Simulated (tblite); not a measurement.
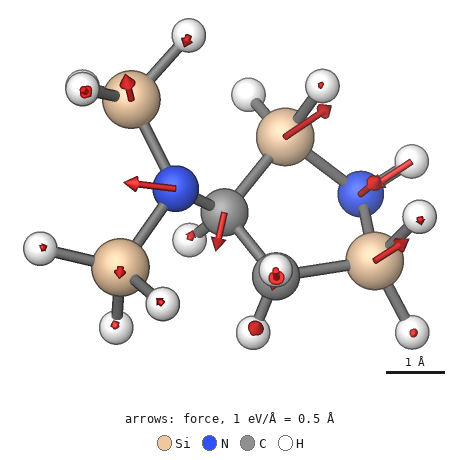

Starting geometry of C₂H₁₄N₂Si₄ with the computed forces as red arrows. A ball-and-stick model, seen at a tilt.

Theory: GFN2-xTB geometry optimisation, gas phase (tblite). 

### Is this structure relaxed? If not, where do the atoms go?

It isn't relaxed: the largest force vector, on a Si atom, is 2.57 eV/Å. The final displacements have little in common with the starting forces (cosine between the two patterns 0.11). The energy falls by 26.4 kcal/mol in 277 geometry steps. The atom that moves furthest after the best rigid fit is an H atom (1.71 Å). By element the largest moves are H 1.71 Å, C 0.90 Å, Si 0.88 Å, N 0.40 Å. Near-neighbour distances that change, for instance: Si–Si 3.228 → 3.488 Å, C–Si 1.831 → 1.910 Å, N–Si 1.812 → 1.735 Å, H–N 1.056 → 1.005 Å. Among the angles between lasting bonds that change: Si–N–Si 97.5° → 118.3°, Si–N–H 109.5° → 121.0°, Si–N–H 111.6° → 120.7°. Among other motions, torsion angles change about C–Si by about 50°, C–C by about 30°.

Cost: the GFN2-xTB geometry optimisation behind this (22 atoms in its input) took 5.9 s of wall time on one thread of Intel Xeon Platinum 8259CL, with a peak memory of 0.19 GiB. The host was shared, so the time is rough.
